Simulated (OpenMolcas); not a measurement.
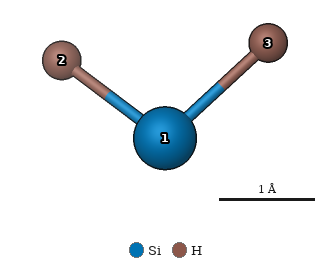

Fig. 1: The structure as given in the input (ball-and-stick view, seen at a tilt; atoms are numbered from 1 in the order of the input). Bond lengths as drawn: H–Si 1.49 Å.

**Run report: SiH$_{2}$ (charge +1), single-point calculation**

System: SiH$_{2}$, charge +1, multiplicity 2.
Method: CASPT2/6-31G* (OpenMolcas 26.06).

The geometry is that of the parent species in another charge or spin state. The geometry comes from this level: GFN2-xTB.

### Input file
```
&GATEWAY
 BasLib=$CurrDir
 Coord
 3
 angstrom
 Si       0.005220      -0.008160      -0.655700
 H        1.110230      -0.020010       0.337410
 H       -1.115450       0.028170       0.318290
 Basis=6-31Gs
 Group=NoSym

&SEWARD

&RASSCF
 FileOrb=$CurrDir/step2.RasOrb
 Spin=2
 Nactel=5 0 0
 Inactive=5
 Ras2=6
 OrbListing=Nothing
 OrbAppear=Compact

&CASPT2
 IPEA=0
 Imaginary=0.1
 Frozen=5
```

Hardware: 1 thread of AMD EPYC (Zen 3), 176 GiB of memory available, shared host.

Run as:
```bash
export MOLCAS_MEM=1860
pymolcas step4.inp > step4.log
```

### Log
```
--- Start Module: gateway ---

                                              &GATEWAY

                       available to each process: 1.9 GB of memory, 1 thread

 Basis Set     1 Label: SI.6-31GS
 Basis set is read from library:.
 basistype.tbl is not found

 Basis Set     2 Label: H.6-31GS
 Basis set is read from library:.
 basistype.tbl is not found

++    Symmetry information:
      ---------------------

                    Character Table for C1

                             E
                    a        1  x, y, xy, Rz, z, xz, Ry, yz, Rx, I
--

++    Basis set information:
      ----------------------

      Basis set label: SI.6-31GS.........

      Electronic valence basis set:
      ------------------
      Associated Effective Charge  14.000000 au
      Associated Actual Charge     14.000000 au
      Nuclear Model: Point charge

      Shell  nPrim  nBasis  Cartesian Spherical Contaminant
         s      16       4        X
         p      10       3        X
         d       1       1                 X

      Basis set label: H.6-31GS.........

      Electronic valence basis set:
      ------------------
      Associated Effective Charge   1.000000 au
      Associated Actual Charge      1.000000 au
      Nuclear Model: Point charge

      Shell  nPrim  nBasis  Cartesian Spherical Contaminant
         s       4       2        X
--

++    Molecular structure info:
      -------------------------

                    ************************************************
                    **** Cartesian Coordinates / bohr, angstrom ****
                    ************************************************

     Center  Label                x              y              z                     x              y              z
        1      SI1              0.009864      -0.015420      -1.239093              0.005220      -0.008160      -0.655700
        2      H2               2.098031      -0.037813       0.637612              1.110230      -0.020010       0.337410
        3      H3              -2.107895       0.053234       0.601481             -1.115450       0.028170       0.318290

                    ***************************************
                    *    InterNuclear Distances / bohr    *
                    ***************************************

               1 SI1           2 H2            3 H3
    1 SI1      0.000000
    2 H2       2.807662        0.000000
    3 H3       2.806659        4.207066        0.000000

                    *******************************************
                    *    InterNuclear Distances / angstrom    *
                    *******************************************

               1 SI1           2 H2            3 H3
    1 SI1      0.000000
    2 H2       1.485751        0.000000
    3 H3       1.485220        2.226284        0.000000

                    **************************************
                    *    Valence Bond Angles / degree    *
                    **************************************
                          Atom centers                 Phi
                      2 H2       1 SI1      3 H3        97.07
--

            Nuclear Potential Energy             10.21218884 au

--- Stop Module: gateway /rc=_RC_ALL_IS_WELL_ ---

--- Start Module: seward ---

                                              &SEWARD

                       available to each process: 1.9 GB of memory, 1 thread

               SEWARD will generate:
                  Multipole Moment integrals up to order  2
                  Kinetic Energy integrals
                  Nuclear Attraction integrals (point charge)
                  One-Electron Hamiltonian integrals
                  Velocity integrals
                  Orbital angular momentum around (  0.0089  -0.0139  -1.1142 )
                  Velocity quadrupole around (  0.0089  -0.0139  -1.1142 )
                  Two-Electron Repulsion integrals

                   Integrals are discarded if absolute value <: 1.00E-14
                   Integral cutoff threshold is set to       <: 1.00E-16

            Nuclear Potential Energy             10.21218884 au

      Basis set specifications :
      Symmetry species         a
      Basis functions           22

--- Stop Module: seward /rc=_RC_ALL_IS_WELL_ ---
--- Module seward spent 1 second ---

--- Start Module: rasscf ---

                                              &RASSCF

                       available to each process: 1.9 GB of memory, 1 thread

      Header of the ONEINT file:
      --------------------------

      OrdInt status: non-squared

      Cartesian coordinates in angstrom:
      -----------------------------------------------------
      No.  Label        X            Y            Z
      -----------------------------------------------------
       1   SI1        0.00522000  -0.00816000  -0.65570000
       2   H2         1.11023000  -0.02001000   0.33741000
       3   H3        -1.11545000   0.02817000   0.31829000
      -----------------------------------------------------
      Nuclear repulsion energy =   10.21218884

++    Wave function specifications:
      -----------------------------

      Number of closed shell electrons          10
      Number of electrons in active shells       5
      Max number of holes in RAS1 space          0
      Max nr of electrons in RAS3 space          0
      Number of inactive orbitals                5
      Number of active orbitals                  6
      Number of secondary orbitals              11
      Spin quantum number                      0.5
      State symmetry                             1
--

++    Orbital specifications:
      -----------------------

      Symmetry species                           1
                                                 a
      Frozen orbitals                            0
      Inactive orbitals                          5
      Active orbitals                            6
      RAS1 orbitals                              0
      RAS2 orbitals                              6
      RAS3 orbitals                              0
      Secondary orbitals                        11
      Deleted orbitals                           0
      Number of basis functions                 22
--

++    CI expansion specifications:
      ----------------------------

      Number of CSFs                           210
      Number of determinants                   300
      Number of root(s) required                 1
      Root chosen for geometry opt.              1
      CI root used                               1

      highest root included in the CI            1
      max. size of the explicit Hamiltonian    200
--

++    Optimization specifications:
      ----------------------------

      RASSCF algorithm: Conventional
      Maximum number of macro iterations       200
      Maximum number of SX iterations          100
      Threshold for RASSCF energy            1.000E-08
      Threshold for max MO rotation          1.000E-01
      Threshold for max BLB element          1.000E-04
      Level shift parameter                  5.000E-01
      Make Quasi-Newton update
--

      The MO-coefficients are taken from the file:
      step2.RasOrb
      Title: RASSCF average (pseudo-natural) orbitals

      Total molecular charge    1.00

      ************************************************************************************************************************
      *                                            Wave function control section                                             *
      ************************************************************************************************************************

                                         RASSCF iterations: Energy and convergence statistics
                                         ----------------------------------------------------

          iter iter root      energy       change     param      element    value   shift minimum  type update hh:mm:ss
 Nr of preliminary CI iterations:   3
        1   1    3    1  -289.73416854    0.00E+00   1.05E-04    9  18 1  2.90E-06   0.00   0.00    SX    NO    0:00:00
        2   1    3    1  -289.73416854   -5.10E-10  -4.65E-05    9  18 1  1.28E-06   0.00   0.00    SX    NO    0:00:00
        3   1    2    1  -289.73416854   -9.94E-11  -2.09E-05    9  18 1  5.76E-07   0.00   0.00    SX    NO    0:00:00
        4   3    3    1  -289.73416855   -1.49E-09   1.14E-04    9  18 1  3.14E-06   0.00   0.00    SX    NO    0:00:00
      Convergence after  4 iterations
        5   1    3    1  -289.73416855   -5.41E-10   1.14E-04    9  18 1  1.39E-06   0.00   0.00    SX    NO    0:00:00

      ************************************************************************************************************************
                                                      Wave function printout:
                       occupation of active orbitals, and spin coupling of open shells (u,d: Spin up or down)
      ************************************************************************************************************************

      Note: transformation to natural orbitals
      has been made, which may change the order of the CSFs.

      printout of CI-coefficients larger than  0.05 for root  1
      energy=    -289.734169
      conf/sym  111111     Coeff  Weight
             1  22u000  -0.98287 0.96604
            17  ud20u0  -0.05756 0.00331
            40  u20200   0.06081 0.00370
            52  20u020  -0.06527 0.00426
            57  20u002  -0.05531 0.00306
            65  udu0ud   0.06850 0.00469
            67  02u200  -0.05399 0.00291

      Natural orbitals and occupation numbers for root  1
      sym 1:   1.972695   1.967253   1.000083   0.013984   0.023348   0.022638

      ************************************************************************************************************************
      *                                                    Final results                                                     *
      ************************************************************************************************************************

++    Final optimization conditions:
      ------------------------------

      Average CI energy                            -289.73416855
      RASSCF energy for state  1                   -289.73416855
      Super-CI energy                                -0.00000000
      RASSCF energy change                            0.00000000
      Max change in MO coefficients               1.132E-04
      Max non-diagonal density matrix element     1.136E-04
      Maximum BLB matrix element                  1.392E-06
      (orbital pair   9,  18 in symmetry   1)
      Norm of electronic gradient            2.027E-06
--

      Final state energy(ies):
      ------------------------

::    RASSCF root number  1 Total energy:   -289.73416855
      Von Neumann Entropy (Root   1) =  0.74117

      Mulliken population analysis for root number:  1
      -----------------------------------------------

++    Molecular charges:
      ------------------

      Mulliken charges per centre
      ---------------------------

                SI1     H2      H3
      Total   13.0753  0.9623  0.9624

      N-E      0.9247  0.0377  0.0376

      Total electronic charge=   15.000000

      Total            charge=    1.000000
--

      Expectation values of various properties for root number:  1
      -----------------------------------------------------------

++    Molecular properties:
      ---------------------

      Charge (e):
                      =    1.0000
      Dipole Moment (debye):
      Origin of the operator (angstrom)=    0.0047   -0.0073   -0.5896
                   X=  2.6278E-03               Y= -4.2729E-03               Z= -3.4354E-01           Total=  3.4358E-01
      Center of Charge (angstrom)
                     X=    0.00524088               Y=   -0.00822701               Z=   -0.66112358
      Quadrupole Moment (debye*angstrom):
      Origin of the operator (angstrom)=    0.0047   -0.0073   -0.5896
                  XX= -1.1031E+01              XY=  4.9706E-02              XZ= -3.3073E-03              YY= -8.7452E+00
                  YZ= -2.2567E-02              ZZ= -1.0589E+01
      In traceless form (debye*angstrom)
                  XX= -1.3638E+00              XY=  7.4559E-02              XZ= -4.9610E-03              YY=  2.0645E+00
                  YZ= -3.3851E-02              ZZ= -7.0070E-01
--

      Mulliken spin population analysis for root number:  1
      ---------------------------------------------------

++    Molecular charges:
      ------------------

      Mulliken spin population per centre
      ---------------------------

                SI1     H2      H3
      Total    0.8144  0.0929  0.0927

      Total electronic spin=    1.000000
--

      Average orbitals are written to the RASORB file
      Natural orbitals for root   1 are written to the RASORB.1 file
      Spin density orbitals for root   1 are written to the SPDORB.1 file

--- Stop Module: rasscf /rc=_RC_ALL_IS_WELL_ ---
--- Module rasscf spent 1 second ---

--- Start Module: caspt2 ---

                                              &CASPT2

                       available to each process: 1.9 GB of memory, 1 thread

 ###############################################################################
 ###    WARNING: User changed nr of frozen orbitals.                         ###
 ###############################################################################

++    Wave function specifications:
      -----------------------------

      Number of closed shell electrons           0
      Number of electrons in active shells       5
      Max number of holes in RAS1 space          0
      Max number of electrons in RAS3 space      0
      Number of inactive orbitals                0
      Number of active orbitals                  6
      Number of secondary orbitals              11
      Spin quantum number                      0.5
      State symmetry                             1
      Number of CSFs                           210
      Number of CASSCF root(s) available         1
      CASPT2 state passed to geometry opt.       1
      A file JOBMIX will be created
      This is a CASSCF or RASSCF reference function
--

++    Orbital specifications:
      -----------------------

      Symmetry species                           1
                                                 a
      Frozen orbitals                            5
      Inactive orbitals                          0
      Active orbitals                            6
      Secondary orbitals                        11
      Deleted orbitals                           0
      Number of basis functions                 22
--

++    CASPT2 specifications:
      ----------------------

      Type of calculation                        SS-CASPT2
      Fock operator                              state-specific
      IPEA shift                                 0.00
      Real shift                                 0.00
      Imaginary shift                            0.10
      The input orbitals will be transformed to quasi-canonical
--

--------------------------------------------------------------------------------
 Estimated memory requirements:
  POLY3 :                   264794
  RHS:                      278766
  SIGMA :                   259504
  PRPCTL:                        0
 Available workspace:    232486497

++ CASPT2 computation for group   1

********************************************************************************
 Multi-State initialization phase begins for group   1
--------------------------------------------------------------------------------
********************************************************************************
 Compute H0 matrices for state    1
--------------------------------------------------------------------------------
--------------------------------------------------------------------------------
 H0 matrices have been computed.

********************************************************************************
  CASPT2 EQUATION SOLUTION
--------------------------------------------------------------------------------

  Total nr of CASPT2 parameters:
   Before reduction:        4587
   After  reduction:        4334

 Variance of |WF0>:       0.0508378636

 The contributions to the second order correlation energy in atomic units.
-----------------------------------------------------------------------------------------------------------------------------
  IT.      VJTU        VJTI        ATVX        AIVX        VJAI        BVAT        BJAT        BJAI        TOTAL       RNORM
-----------------------------------------------------------------------------------------------------------------------------
   1     0.000000    0.000000   -0.012682    0.000000    0.000000   -0.011398    0.000000    0.000000   -0.024081    0.005576
   2     0.000000    0.000000   -0.012944    0.000000    0.000000   -0.011465    0.000000    0.000000   -0.024408    0.000560
   3     0.000000    0.000000   -0.012945    0.000000    0.000000   -0.011466    0.000000    0.000000   -0.024412    0.000098
   4     0.000000    0.000000   -0.012943    0.000000    0.000000   -0.011466    0.000000    0.000000   -0.024409    0.000016
   5     0.000000    0.000000   -0.012943    0.000000    0.000000   -0.011466    0.000000    0.000000   -0.024409    0.000002
-----------------------------------------------------------------------------------------------------------------------------

  FINAL CASPT2 RESULT:

      Reference energy:        -289.7341685469
      E2 (Non-variational):      -0.0244086685
      Shift correction:          -0.0000661034
      E2 (Variational):          -0.0244747719
      Total energy:            -289.7586433188
      Residual norm:              0.0000002958
      Reference weight:           0.98763

      Contributions to the CASPT2 correlation energy
      Active & Virtual Only:         -0.0244086685
      One Inactive Excited:           0.0000000000
      Two Inactive Excited:           0.0000000000

++ Denominators, etc.
--------------------------------------------------------------------------------------------------------------
 Report on small energy denominators, large coefficients, and large energy contributions.
CASE  SYMM ACTIVE-MIX  NON-ACTIVE INDICES          DENOMINATOR     RHS VALUE       COEFFICIENT     CONTRIBUTION
ATVX     1  Mu1.0018  Se1.018                       1.94516916     -0.06020386      0.03100304     -0.00186650
--

   (Skipping property calculation,
    use PROP keyword to activate)
--

  Total CASPT2 energies:
::    CASPT2 Root  1     Total energy:   -289.75864332

  A NEW JOBIPH FILE NAMED 'JOBMIX' IS PREPARED.
********************************************************************************
--- Stop Module: caspt2 /rc=_RC_ALL_IS_WELL_ ---

.##################.
.# Happy landing! #.
.##################.

    Timing: Wall=4.47 User=3.31 System=0.90
```

### Summary

- outcome: converged
- total energy: −289.758643 hartree
- CASSCF energy: −289.734169 hartree
- basis functions: 22
- wall time: 5.1 s
- peak memory: 0.36 GiB
